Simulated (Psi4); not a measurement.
**C3H4F2 (SMILES C/C(F)=C\F): HF/3-21G**

Aim: the energy change on altering one bond length of C3H4F2 at HF/3-21G, from 2 runs. 

Program for the calculation: Psi4 1.11.

1 further run of the same task is left out (set aside as unsound or not needed).

### 1 The molecule

C3H4F2 has 9 atoms, charge 0, and is taken as a singlet. As SMILES, `C/C(F)=C\F`. Geometry: relaxed at PBE0-D4/def2-TZVP.

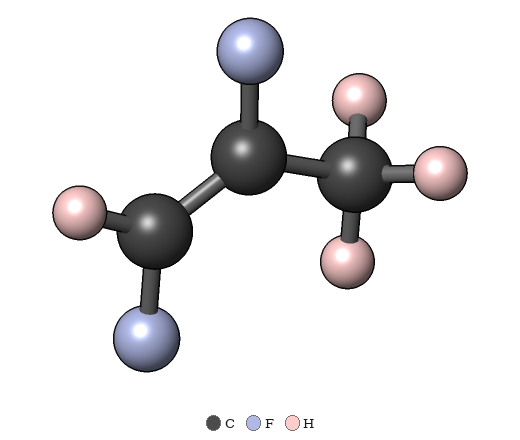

The structure, seen from a chosen angle (carbon dark grey, fluorine light blue, hydrogen pink).

### 2 Energy and gradient at HF/3-21G

Contents of run.py:

```python
import psi4

psi4.set_memory('2200 MB')
psi4.set_num_threads(1)
psi4.set_output_file('psi4.out', False)

molecule = psi4.geometry("""
0 1
C     -0.083600    -0.905600    -0.707100
C      0.463600     0.193800     0.110900
F      1.803900     0.306600     0.067200
C     -0.190800     1.061800     0.864700
F     -1.525900     1.018200     0.962800
H     -1.168900    -0.934100    -0.623300
H      0.324300    -1.864700    -0.376800
H      0.189000    -0.770100    -1.757300
H      0.276900     1.847900     1.441900
units angstrom
symmetry c1
no_reorient
no_com
""")

psi4.set_options(dict(basis='3-21G', puream=True, e_convergence=1e-09, d_convergence=1e-08, scf_type='pk'))

e_tot, wfn = psi4.gradient("scf", return_wfn=True)
print('gradient / Eh bohr^-1')
print(e_tot.np.round(6))
print(f'energy = {wfn.energy():.10f} Eh')
```

Run with:

```bash
$ python run.py
```

psi4.out:

```text
[...]
  Running in c1 symmetry.
[...]
  Nuclear repulsion =  172.975178843140867
[...]
  Multiplicity = 1
[...]
  Nalpha       = 20
  Nbeta        = 20
[...]
    Number of basis functions: 53
[...]
   @RHF iter   1:  -313.00777402090438   -7.64125e-01   5.73927e-03 ADIIS/DIIS
[...]
   @RHF iter  12:  -313.05972330778417   -9.66338e-13   5.10321e-09 DIIS
[...]
    Orbital Energies [Eh]
    ---------------------
    Doubly Occupied:
       1A    -26.176927     2A    -26.175483     3A    -11.281459
       4A    -11.267984     5A    -11.188258     6A     -1.620749
       7A     -1.614216     8A     -1.091392     9A     -0.981712
      10A     -0.804382    11A     -0.752748    12A     -0.722979
      13A     -0.698314    14A     -0.666659    15A     -0.648764
      16A     -0.608890    17A     -0.582859    18A     -0.567932
      19A     -0.538628    20A     -0.365789
[...]
  @RHF Final Energy:  -313.05972330778417
   => Energetics <=
    Nuclear Repulsion Energy =            172.9751788431408670
    One-Electron Energy =                -775.3575582193016089
    Two-Electron Energy =                 289.3226560683766024
    Total Energy =                       -313.0597233077841679
[...]
 Multipole Moments:
 ------------------------------------------------------------------------------------
     Multipole            Electronic (a.u.)      Nuclear  (a.u.)        Total (a.u.)
 ------------------------------------------------------------------------------------
 L = 1.  Multiply by 2.5417464519 to convert [e a0] to [Debye]
 Dipole X            :         -6.1847647            6.1576726           -0.0270921
 Dipole Y            :        -23.4596817           23.2477887           -0.2118930
 Dipole Z            :        -18.2416489           18.0761753           -0.1654736
 Magnitude           :                                                    0.2702113
[...]
  -Total Gradient:
     Atom            X                  Y                   Z
    ------   -----------------  -----------------  -----------------
       1        0.010574026455     0.007043242869     0.004617063417
       2        0.020218569883    -0.021792559480    -0.019298853370
       3       -0.020250483658    -0.001837432286     0.000550617699
       4       -0.033635927520     0.008896498251     0.010411353687
       5        0.023788622542     0.002030243766    -0.000752076615
       6       -0.006438376757    -0.000096580162     0.000549063437
       7        0.002009371407    -0.005491809240     0.002067014348
       8        0.001239277922     0.000920500497    -0.006085584380
       9        0.002494919725     0.010327895784     0.007941401776
[...]
```

The script printed:

```text
gradient / Eh bohr^-1
[[ 1.0574e-02  7.0430e-03  4.6170e-03]
 [ 2.0219e-02 -2.1793e-02 -1.9299e-02]
 [-2.0250e-02 -1.8370e-03  5.5100e-04]
 [-3.3636e-02  8.8960e-03  1.0411e-02]
 [ 2.3789e-02  2.0300e-03 -7.5200e-04]
 [-6.4380e-03 -9.7000e-05  5.4900e-04]
 [ 2.0090e-03 -5.4920e-03  2.0670e-03]
 [ 1.2390e-03  9.2100e-04 -6.0860e-03]
 [ 2.4950e-03  1.0328e-02  7.9410e-03]]
energy = -313.0597233078 Eh
```

Wall time 1.4 s (1 thread of Intel Xeon 6975P-C (Granite Rapids), shared host); peak memory 0.19 GiB.

### 3 The distorted shape

Contents of c3h4f2.dat:

```
memory 2200 MB

molecule system {
  0 1
  C      0.014583    -1.035830    -0.820196
  C      0.561783     0.063570    -0.002196
  F      1.902083     0.176370    -0.045896
  C     -0.190800     1.061800     0.864700
  F     -1.525900     1.018200     0.962800
  H     -1.070717    -1.064330    -0.736396
  H      0.422483    -1.994930    -0.489896
  H      0.287183    -0.900330    -1.870396
  H      0.276900     1.847900     1.441900
  units angstrom
  symmetry c1
}

set globals {
  reference rhf
  puream true
  e_convergence 1e-09
  d_convergence 1e-08
  scf_type pk
}

energy_value, wavefunction = gradient('hf/3-21G', return_wfn=True)
oeprop(wavefunction, 'WIBERG_LOWDIN_INDICES', 'LOWDIN_CHARGES', 'QUADRUPOLE')
```

Run with:

```bash
$ psi4 c3h4f2.dat c3h4f2.out -n 1
```

c3h4f2.out (excerpt; [...] marks lines left out):

```text
[...]
  Running in c1 symmetry.
[...]
  Nuclear repulsion =  167.020993078439261
[...]
  Multiplicity = 1
[...]
  Nalpha       = 20
  Nbeta        = 20
[...]
    Number of basis functions: 53
[...]
   @RHF iter   1:  -312.95786388260615   -1.02673e+00   6.06538e-03 ADIIS/DIIS
[...]
   @RHF iter  13:  -313.01551350750429   -1.13687e-12   3.94462e-09 DIIS
[...]
  @RHF Final Energy:  -313.01551350750429
   => Energetics <=
    Nuclear Repulsion Energy =            167.0209930784392611
    One-Electron Energy =                -763.4067803275108872
    Two-Electron Energy =                 283.3702737415673596
    Total Energy =                       -313.0155135075042949
[...]
  -Total Gradient:
     Atom            X                  Y                   Z
    ------   -----------------  -----------------  -----------------
       1        0.013069959982     0.004008849639     0.001960974012
       2        0.086592233723    -0.111175249520    -0.096816048833
       3       -0.011064789024    -0.005315559366    -0.003123372008
       4       -0.100951329866     0.099003836895     0.088598819733
       5        0.017008239968     0.006254252582     0.003273921723
       6       -0.006241624908    -0.000257132507     0.000401992871
       7        0.001670423850    -0.005182095879     0.001832561559
       8        0.000961229416     0.000732344900    -0.005694808052
       9       -0.001044343142     0.011930753256     0.009565958995
[...]
 Multipole Moments:
 ------------------------------------------------------------------------------------
     Multipole            Electronic (a.u.)      Nuclear  (a.u.)        Total (a.u.)
 ------------------------------------------------------------------------------------
 L = 1.  Multiply by 2.5417464519 to convert [e a0] to [Debye]
 Dipole X            :          0.7061028           -0.7128715           -0.0067687
 Dipole Y            :          3.3691903           -3.6232999           -0.2541096
 Dipole Z            :          2.6035402           -2.8045299           -0.2009897
 Magnitude           :                                                    0.3240592
 L = 2.  Multiply by 1.3450342976 to convert [e a0^2] to [Debye ang]
 Quadrupole XX       :       -226.8483322          201.1558550          -25.6924772
 Quadrupole XY       :         46.6838658          -45.6235257            1.0603401
[...]
```

Run time: 1.4 s. Hardware: 1 thread of Intel Xeon 6975P-C (Granite Rapids), shared host; peak memory 0.2 GiB.

### 4 Results

Level: HF/3-21G.

```
                                                         quantity          value
                                        first shape: total energy  -313.05972 Eh
                                       first shape: dipole moment         0.69 D
                                         first shape: HOMO energy       -9.95 eV
                                         first shape: LUMO energy        4.98 eV
                                       first shape: HOMO–LUMO gap       14.93 eV
                            first shape: largest force on an atom     1.867 eV/Å
                                    distorted shape: total energy  -313.01551 Eh
                                   distorted shape: dipole moment         0.82 D
                                     distorted shape: HOMO energy       -8.94 eV
                                     distorted shape: LUMO energy        3.71 eV
                                   distorted shape: HOMO–LUMO gap       12.65 eV
                        distorted shape: largest force on an atom     8.792 eV/Å
energy change with the C2–C4 bond stretched from 1.323 to 1.521 Å       1.203 eV
```

What this shows: With the C2–C4 bond stretched from 1.323 to 1.521 Å the energy rises by 1.20 eV (28 kcal/mol). The first shape isn't relaxed at this level, so the change isn't measured from a minimum. The largest force (first shape) is 1.87 eV/Å: the shape isn't a stationary point for this species at this level.
